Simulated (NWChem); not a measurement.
**Run report: CH$_{7}$FSi, single-point calculation**

- system: CH$_{7}$FSi
- method: wB97X-D3/STO-3G, RKS, dispersion own D3(0) (NWChem 7.3.0)

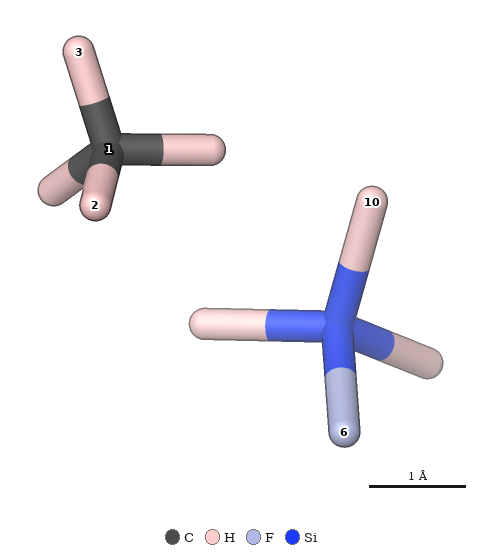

**Figure 1.** The structure as given in the input (stick view, seen at a tilt; atoms are numbered from 1 in the order of the input). Bond lengths as drawn: C–H 1.09 Å, F–Si 1.60 Å and H–Si 1.48 Å.

### Input file
```
start test
title "CH7FSi"
memory stack 880 mb heap 220 mb global 1100 mb

geometry noautosym nocenter noautoz
C    -0.000020    0.000020   -0.000020
H     0.158980   -0.243180    1.050180
H    -1.006720    0.395220   -0.132920
H     0.119680   -0.899480   -0.603320
H     0.728080    0.747420   -0.313920
F     3.874980    0.049950    0.322460
Si    3.242390    0.359940   -1.114050
H     2.450450   -0.818310   -1.538530
H     4.349290    0.613940   -2.065660
H     2.374710    1.554840   -0.993120
end

basis spherical bse
* library STO-3G
end

dft
xc wb97x-d3
mult 1
grid fine
convergence energy 1e-08
maxiter 100
mulliken
print low
end

task dft energy
```

Run on 1 thread of Intel Xeon @ 2.50GHz (Skylake/Cascade Lake), 16 GiB of memory available, shared host.

Run as:
```bash
nwchem test.nw > test.out
```

### What the program printed
```
Northwest Computational Chemistry Package (NWChem) 7.3.0
             --------------------------------------------------------

           Job information
           ---------------

    nwchem branch   = 7.3.0
    use scalapack   = T
    input           = test.nw
    prefix          = test.
    data base       = ./test.db
    status          = startup
    nproc           =        1

           Memory information
           ------------------

    heap     =     28835838 doubles =      220.0 Mbytes
    stack    =    115343355 doubles =      880.0 Mbytes
    global   =    144179200 doubles =     1100.0 Mbytes (distinct from heap & stack)
    total    =    288358393 doubles =     2200.0 Mbytes
    verify   = yes
    hardfail = no

           Directory information
           ---------------------

  0 permanent = .
  0 scratch   = .

                                NWChem Input Module
                                -------------------

                                      CH7FSi
                                      ------

 Scaling coordinates for geometry "geometry" by  1.889725989
 (inverse scale =  0.529177249)

                             Geometry "geometry" -> ""
                             -------------------------

 Output coordinates in angstroms (scale by  1.889725989 to convert to a.u.)

  No.       Tag          Charge          X              Y              Z
 ---- ---------------- ---------- -------------- -------------- --------------
    1 C                    6.0000    -0.00002000     0.00002000    -0.00002000
    2 H                    1.0000     0.15898000    -0.24318000     1.05018000
    3 H                    1.0000    -1.00672000     0.39522000    -0.13292000
    4 H                    1.0000     0.11968000    -0.89948000    -0.60332000
    5 H                    1.0000     0.72808000     0.74742000    -0.31392000
    6 F                    9.0000     3.87498000     0.04995000     0.32246000
    7 Si                  14.0000     3.24239000     0.35994000    -1.11405000
    8 H                    1.0000     2.45045000    -0.81831000    -1.53853000
    9 H                    1.0000     4.34929000     0.61394000    -2.06566000
   10 H                    1.0000     2.37471000     1.55484000    -0.99312000

      Atomic Mass
      -----------

      C                 12.000000
      H                  1.007825
      F                 18.998400
      Si                27.976930

 Effective nuclear repulsion energy (a.u.)     114.8105091870

            Nuclear Dipole moment (a.u.)
            ----------------------------
        X                 Y               Z
 ---------------- ---------------- ----------------
   169.0220623979    12.9243651592   -32.6770851027

            XYZ format geometry
            -------------------
    10
 geometry
 C                    -0.00002000     0.00002000    -0.00002000
 H                     0.15898000    -0.24318000     1.05018000
 H                    -1.00672000     0.39522000    -0.13292000
 H                     0.11968000    -0.89948000    -0.60332000
 H                     0.72808000     0.74742000    -0.31392000
 F                     3.87498000     0.04995000     0.32246000
 Si                    3.24239000     0.35994000    -1.11405000
 H                     2.45045000    -0.81831000    -1.53853000
 H                     4.34929000     0.61394000    -2.06566000
 H                     2.37471000     1.55484000    -0.99312000

 ==============================================================================
                                internuclear distances
 ------------------------------------------------------------------------------
       center one      |      center two      | atomic units |  angstroms
 ------------------------------------------------------------------------------
    2 H                |   1 C                |     2.05915  |     1.08965
    3 H                |   1 C                |     2.05910  |     1.08963
    4 H                |   1 C                |     2.05919  |     1.08968
    5 H                |   1 C                |     2.05908  |     1.08962
    7 Si               |   6 F                |     3.02346  |     1.59995
    8 H                |   7 Si               |     2.80013  |     1.48176
    9 H                |   7 Si               |     2.79992  |     1.48166
   10 H                |   7 Si               |     2.79991  |     1.48165
 ------------------------------------------------------------------------------
                         number of included internuclear distances:          8
 ==============================================================================

 ==============================================================================
                                 internuclear angles
 ------------------------------------------------------------------------------
        center 1       |       center 2       |       center 3       |  degrees
 ------------------------------------------------------------------------------
    2 H                |   1 C                |   3 H                |   109.47
    2 H                |   1 C                |   4 H                |   109.47
    2 H                |   1 C                |   5 H                |   109.47
    3 H                |   1 C                |   4 H                |   109.47
    3 H                |   1 C                |   5 H                |   109.48
    4 H                |   1 C                |   5 H                |   109.47
    6 F                |   7 Si               |   8 H                |   108.33
    6 F                |   7 Si               |   9 H                |   108.33
    6 F                |   7 Si               |  10 H                |   108.33
    8 H                |   7 Si               |   9 H                |   110.59
    8 H                |   7 Si               |  10 H                |   110.59
    9 H                |   7 Si               |  10 H                |   110.59
 ------------------------------------------------------------------------------
                            number of included internuclear angles:         12
 ==============================================================================

 Summary of "ao basis" -> "" (spherical)
 ------------------------------------------------------------------------------
       Tag                 Description            Shells   Functions and Types
 ---------------- ------------------------------  ------  ---------------------
 *                           STO-3G                   on all atoms

                                 NWChem DFT Module
                                 -----------------

                                      CH7FSi

                      Basis "ao basis" -> "ao basis" (spherical)
                      -----
  [basis functions not shown]

 Summary of "ao basis" -> "ao basis" (spherical)
 ------------------------------------------------------------------------------
       Tag                 Description            Shells   Functions and Types
 ---------------- ------------------------------  ------  ---------------------
 C                           STO-3G                  3        5   2s1p
 H                           STO-3G                  1        1   1s
 F                           STO-3G                  3        5   2s1p
 Si                          STO-3G                  5        9   3s2p

  int_init: cando_txs set to always be  F
  Caching 1-el integrals
   Time after variat. SCF:      0.1

     ---------------------------------------------
      Total Density - Mulliken Population Analysis
     ---------------------------------------------

    Atom       Charge   Shell Charges
 -----------   ------   -------------------------------------------------------
    1 C    6     6.24   1.99  1.31  2.94
    2 H    1     0.94   0.94
    3 H    1     0.94   0.94
    4 H    1     0.94   0.94
    5 H    1     0.94   0.94
    6 F    9     9.59   2.00  1.94  5.65
    7 Si  14    12.81   2.00  1.99  5.88  1.19  1.75
    8 H    1     1.20   1.20
    9 H    1     1.20   1.20
   10 H    1     1.20   1.20
   Time prior to 1st pass:      0.1

           Memory utilization after 1st SCF pass:
           Heap Space remaining (MW):        0.00                 468
          Stack Space remaining (MW):      115.34           115342972

   convergence    iter        energy       DeltaE   RMS-Dens  Diis-err    time
 ---------------- ----- ----------------- --------- --------- ---------  ------
 d= 0,ls=0.0,diis     1   -426.2532252012 -5.41D+02  4.24D-02  3.36D-01     1.6
 d= 0,ls=0.0,diis     2   -426.3164169872 -6.32D-02  1.43D-02  1.00D-01     2.7
 d= 0,ls=0.0,diis     3   -426.3336653567 -1.72D-02  1.70D-03  7.93D-04     3.9
 d= 0,ls=0.0,diis     4   -426.3338791184 -2.14D-04  3.63D-04  2.67D-05     5.3
 d= 0,ls=0.0,diis     5   -426.3338870021 -7.88D-06  9.09D-05  2.25D-06     6.5
 d= 0,ls=0.0,diis     6   -426.3338875637 -5.62D-07  1.79D-05  9.06D-08     7.9
 d= 0,ls=0.0,diis     7   -426.3338875869 -2.32D-08  6.36D-06  5.17D-09     9.1
 d= 0,ls=0.0,diis     8   -426.3338875887 -1.81D-09  3.24D-07  2.01D-11    10.4

         Total DFT energy =     -426.333887588713
      One electron energy =     -820.280752572319
           Coulomb energy =      318.779103397597
    Exchange-Corr. energy =      -39.641085596745
 Nuclear repulsion energy =      114.810509187002

    Dispersion correction =       -0.001662004249

 Numeric. integr. density =       36.000000837702

     Total iterative time =     10.3s

     ---------------------------------------------
      Total Density - Mulliken Population Analysis
     ---------------------------------------------

    Atom       Charge   Shell Charges
 -----------   ------   -------------------------------------------------------
    1 C    6     6.32   1.99  1.20  3.13
    2 H    1     0.92   0.92
    3 H    1     0.92   0.92
    4 H    1     0.92   0.92
    5 H    1     0.92   0.92
    6 F    9     9.26   2.00  1.96  5.30
    7 Si  14    13.33   2.00  1.98  5.88  1.21  2.26
    8 H    1     1.13   1.13
    9 H    1     1.14   1.14
   10 H    1     1.13   1.13

     -------------------------------------------
      Total Density - Lowdin Population Analysis
     -------------------------------------------

    Atom       Charge   Shell Charges
 -----------   ------   -------------------------------------------------------
    1 C    6     6.20   1.98  1.01  3.20
    2 H    1     0.95   0.95
    3 H    1     0.95   0.95
    4 H    1     0.95   0.95
    5 H    1     0.95   0.95
    6 F    9     9.21   2.00  1.90  5.32
    7 Si  14    13.35   2.00  1.98  5.83  1.13  2.41
    8 H    1     1.14   1.14
    9 H    1     1.15   1.15
   10 H    1     1.14   1.14

 Task  times  cpu:       10.4s     wall:       10.4s
 Total times  cpu:       10.4s     wall:       10.4s
```

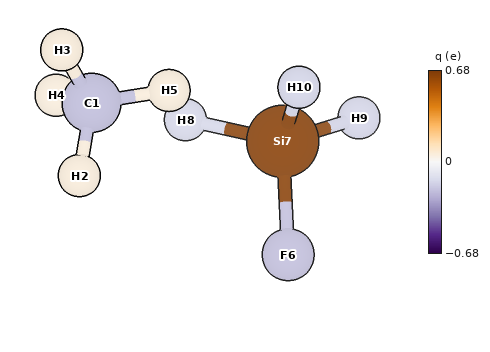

**Figure 2.** Löwdin charges, as the colour of each atom (ball-and-stick view, seen at a tilt; atoms are numbered from 1 in the order of the input). By element: C −0.20, H −0.15 to +0.05, F −0.21 and Si +0.65 e.

### Key numbers

```json
{"quantity": "outcome", "value": "converged"}
{"quantity": "total energy", "value": "−426.333888 hartree"}
{"quantity": "dispersion energy", "value": "−0.001662 hartree"}
{"quantity": "wall time", "value": "11 s"}
{"quantity": "peak memory", "value": "0.12 GiB"}
```
